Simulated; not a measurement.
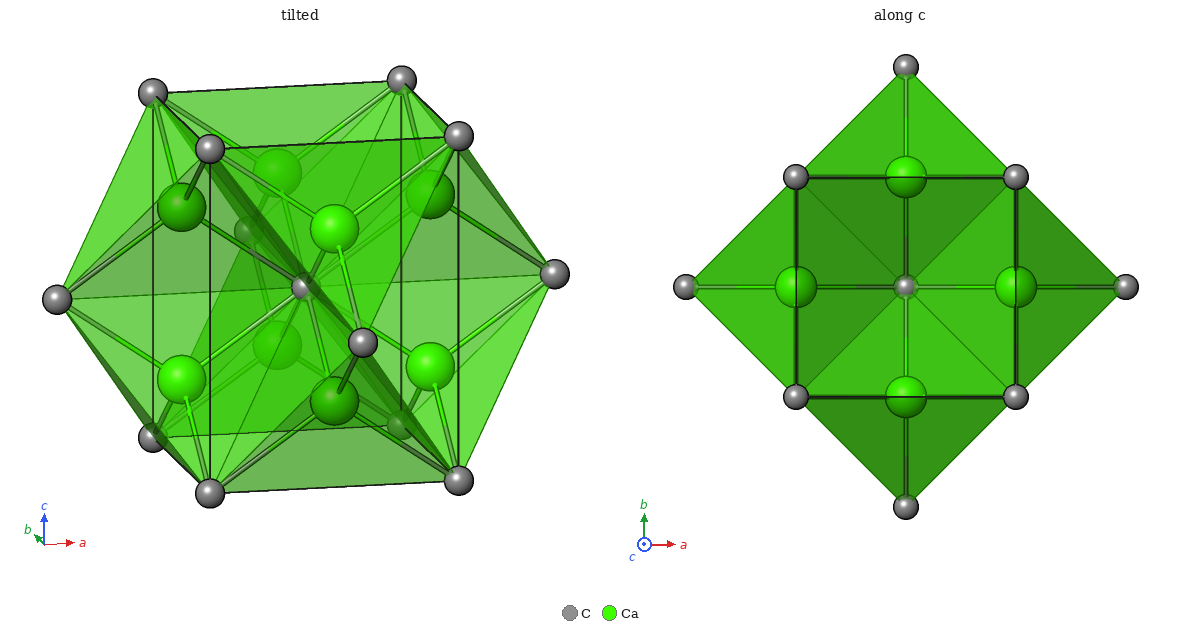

The crystal in a polyhedral representation, seen slightly off an axis and along the c axis. The wireframe shows the conventional unit cell. Some neighbours outside the box are added.

Ca₂C, space group I4/mmm (No. 139), a = 4.519 Å, b = 4.519 Å, c = 6.257 Å, α = 90.00°, β = 90.00°, γ = 90.00°. The model was built from a structure type filled with these elements by a generator (whether the compound takes this form wasn't checked). The cell was then strained or its atoms displaced on purpose. A calculation with the program used it as input.

This one geometry was computed with an electronic-structure code (DFT, plane waves, PAW) at three levels of theory: PBE, r2SCAN and HSE06. It was relaxed with r2SCAN and then strained.

How does the band gap change with the level of theory?

PBE: a gap of 0.19 eV, direct; r2SCAN: a gap of 0.39 eV, direct; HSE06: a gap of 0.79 eV, direct.

Collect the results in a table.

| level | cutoff (eV) | k-mesh of the run's cell | gap (eV) | pressure (GPa) |
| --- | --- | --- | --- | --- |
| PBE | 420 | 8×8×8 | 0.19 | -1.5 |
| r2SCAN | 500 | 8×8×8 | 0.39 | -2.3 |
| HSE06 | 420 | 6×6×6 | 0.79 | -1.9 |

Gaps are taken on the k-mesh, the band path or extra points of each run.

Wall-clock times with 3 atoms in the input: PBE single point, 1.7 s; r2SCAN single point, 3.6 s; HSE06 single point, 42 s. They ran on 4 threads (processor not recorded). Launch command: `dft run input.yaml --threads 4 --pin off --max-ram 3686MiB --backend cpu --events-out ev --progress --plain --runs-dir out`. The times give a sense of scale, and aren't a controlled comparison. The program was a development build.
